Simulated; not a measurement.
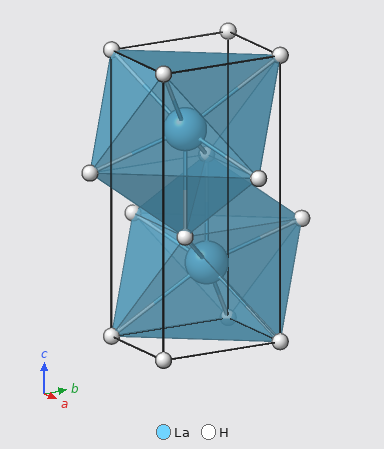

This polyhedral model is shown slightly off an axis. One conventional unit cell is outlined, and atoms on its boundary appear in each equivalent place. Some atoms of the next cells are drawn as well.

La$_{2}$H$_{3}$, space group P-3m1 (No. 164), a = 3.837 Å, b = 3.837 Å, c = 6.431 Å, α = 90.00°, β = 90.00°, γ = 120.00°. Source of the structure: a structure type filled with these elements by a generator (whether the compound takes this form wasn't checked). Earlier steps of the study may have refined or changed the cell and positions. It was the input of a calculation with the program.

This one geometry was computed with an electronic-structure code (DFT, plane waves, PAW) at three levels of theory: PBE with spin-orbit coupling, r2SCAN and PBE.

How does the band gap change with the level of theory?

Answer. All levels give a metal.

Collect the results in a table.

Answer.
| level | cutoff (eV) | k-mesh of the run's cell | gap (eV) | pressure (GPa) |
| --- | --- | --- | --- | --- |
| PBE with spin-orbit coupling | 420 | 12×12×6 | metal | 0.0 |
| r2SCAN | 500 | 12×12×6 | metal | 0.1 |
| PBE | 420 | 12×12×6 | metal | 0.0 |

Gaps are taken on the k-mesh, the band path or extra points of each run.

Wall times with 5 atoms in the input: PBE single point, 48 s; r2SCAN single point, 87 s; PBE single point with spin-orbit coupling, 2.4 min. They ran on one thread of Arm Neoverse V1. This isn't a like-for-like benchmark. The hosts were shared, so the times are rough. The program was a development build.
